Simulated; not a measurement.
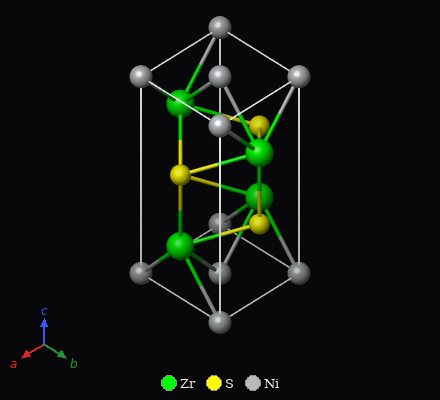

ZrNiS (P4/nmm, No. 129): the end point of a relaxation (final pressure about 5 GPa) with DFT, PAW plane waves, pbe; the starting structure was generated, so it need not be a known form of this composition.

Space group P4/nmm:1 (No. 129). a = 3.470 Å, b = 3.470 Å, c = 7.807 Å, α = 90.00°, β = 90.00°, γ = 90.00°
```tsv
atom	site	symmetry	x	y	z
Zr	2c	4mm	0.0000	0.5000	0.2627
S	2c	4mm	0.0000	0.5000	0.6241
Ni	2a	-4m2	0.0000	0.0000	0.0000
```

Q: What will a Z-contrast image along [221] show? Simulation: incoherent imaging, intensity Z^1.7 per atom, probe width 0.59 Å, thin sample. A slight drift was added.

A: The columns repeat on a centred rectangular net of 3.05 × 4.91 Å (plane group c2mm). The brightest columns hold 1 Zr per repeat; in falling brightness follow 1 Ni (about 55 %), 2 S (about 40 %). Brightness is counted from the darkest point of the image. The closest visible columns (Zr and S) are 0.84 Å apart in projection. Along the beam the structure repeats every 12.54 Å (by the cell; the image doesn't show it).

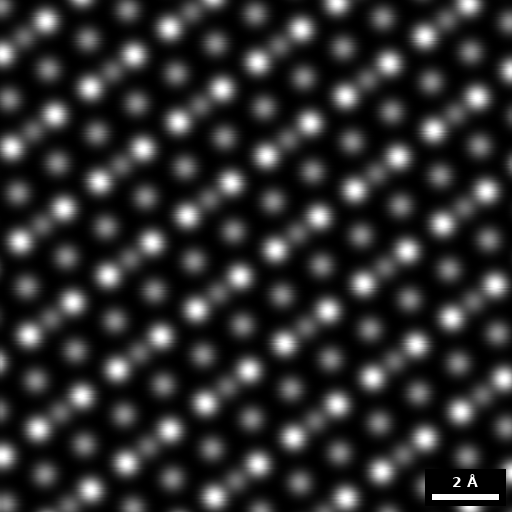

The simulated image.

Time and hardware: the run behind this (6 atoms in its input) took 2.3 min on 2 threads of Arm Neoverse V2. Command: `dft run input.yaml --threads 2 --pin off --max-ram 3584MiB --backend cpu --events-out ev --progress --plain --runs-dir out`. The host was shared with other jobs. The program was a development build.
